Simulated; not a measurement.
This input was run:

```
crystal:
  lattice:
    - [5.3449555348, 0.0, 0.0]
    - [-2.6724777674, 4.6288672752, 0.0]
    - [0.0, 0.0, 9.6850235438]
  atoms:
    - { symbol: Sc, position: [0.0, 0.0, 0.5] }
    - { symbol: Sc, position: [0.0, 0.0, 0.0] }
    - { symbol: Sc, position: [0.6666666667, 0.3333333333, 0.25] }
    - { symbol: Sc, position: [0.3333333333, 0.6666666667, 0.75] }
    - { symbol: F, position: [0.9352257976, 0.6630131093, 0.3773217544] }
    - { symbol: F, position: [0.7277873117, 0.0647742024, 0.3773217544] }
    - { symbol: F, position: [0.3369868907, 0.2722126883, 0.3773217544] }
    - { symbol: F, position: [0.6630131093, 0.7277873117, 0.6226782456] }
    - { symbol: F, position: [0.2722126883, 0.9352257976, 0.6226782456] }
    - { symbol: F, position: [0.0647742024, 0.3369868907, 0.6226782456] }
    - { symbol: F, position: [0.7277873117, 0.6630131093, 0.1226782456] }
    - { symbol: F, position: [0.9352257976, 0.2722126883, 0.1226782456] }
    - { symbol: F, position: [0.3369868907, 0.0647742024, 0.1226782456] }
    - { symbol: F, position: [0.6630131093, 0.9352257976, 0.8773217544] }
    - { symbol: F, position: [0.0647742024, 0.7277873117, 0.8773217544] }
    - { symbol: F, position: [0.2722126883, 0.3369868907, 0.8773217544] }
basis:
  ecutwfc: 420
kpoints:
  mp_grid: { grid: [6, 6, 4] }
  band_path:
    path:
      - [[0.0, 0.0, 0.0], [0.5, 0.0, 0.0], [0.33333333, 0.33333333, 0.0], [0.0, 0.0, 0.0], [0.0, 0.0, 0.5], [0.5, 0.0, 0.5], [0.33333333, 0.33333333, 0.5], [0.0, 0.0, 0.5]]
      - [[0.5, 0.0, 0.5], [0.5, 0.0, 0.0]]
      - [[0.33333333, 0.33333333, 0.5], [0.33333333, 0.33333333, 0.0], [0.33333333, 0.33333333, -0.5]]
    npoints: 10
hamiltonian:
  xc: pbe
scf:
  occupations: { method: gaussian, width: 0.02 }
  n_extra_bands: 40
output:
  forces: true
  stress: true
  eigenvalues: true
  populations: true
  dos: { projected: true, de: 0.02, nscf_kmesh: { grid: [9, 9, 6] } }
  bader: false
  write_density: true
  write_potential: true
  elf: true
  volumetric_format: npy
```

Run as:
```bash
dft run input.yaml --threads 4 --pin off --max-ram 8192MiB --backend cpu --events-out ev --progress --plain --runs-dir out
```

Predict the main features of the band structure and density of states. The path is Γ–M–K–Γ–A–L–H–A|L–M|H–K–H2.

The bands leave a gap. The gap along this path is 6.32 eV and direct: both edges lie at Γ. Two bands meet at the valence-band top at Γ: it is doubly degenerate (spin aside). The next level lies only 0.09 eV lower. The top valence band spans 0.1 eV and the lowest conduction band 0.3 eV. The direct gaps are 6.41 eV at M, 6.32 eV at Γ and 6.74 eV at H2.

The structure is an invented one, so it need not be a known or stable phase.

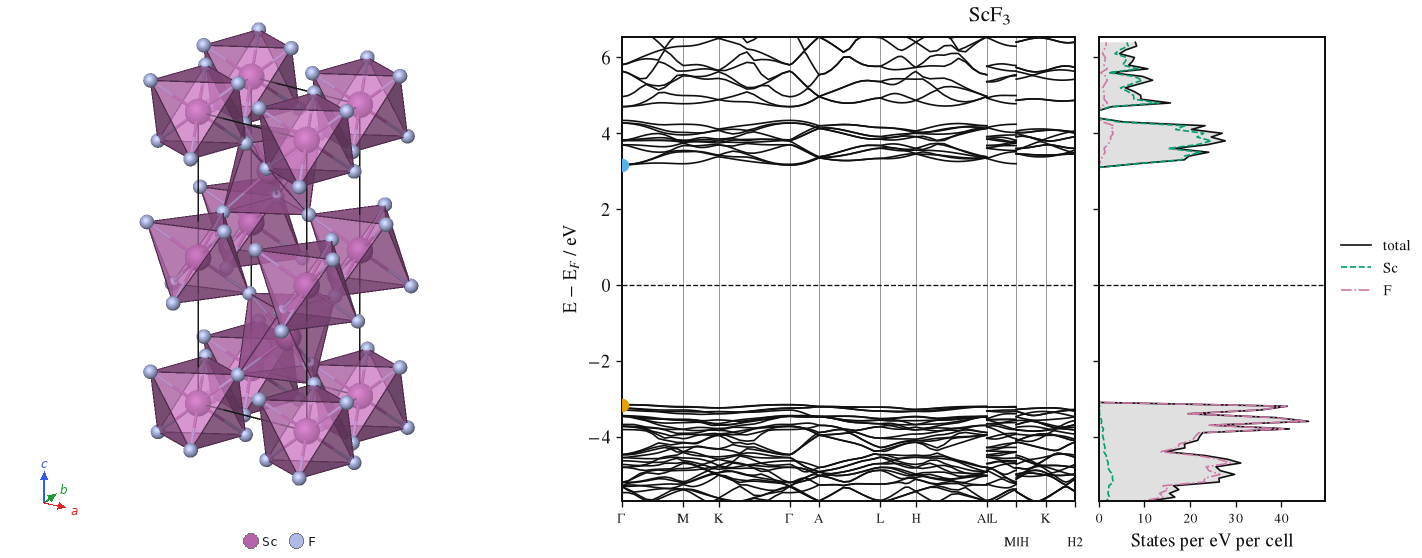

Band structure and density of states, beside the structure. Energies are counted from the Fermi level. The partial curves are projected on Löwdin-orthogonalised atomic shells.

Cost: the PBE single point behind this (16 atoms in its input) took 59 s of wall time on 4 threads of Arm Neoverse V1, with a peak memory of 1.7 GiB. The host was shared, so the time is rough. The program was a development build.
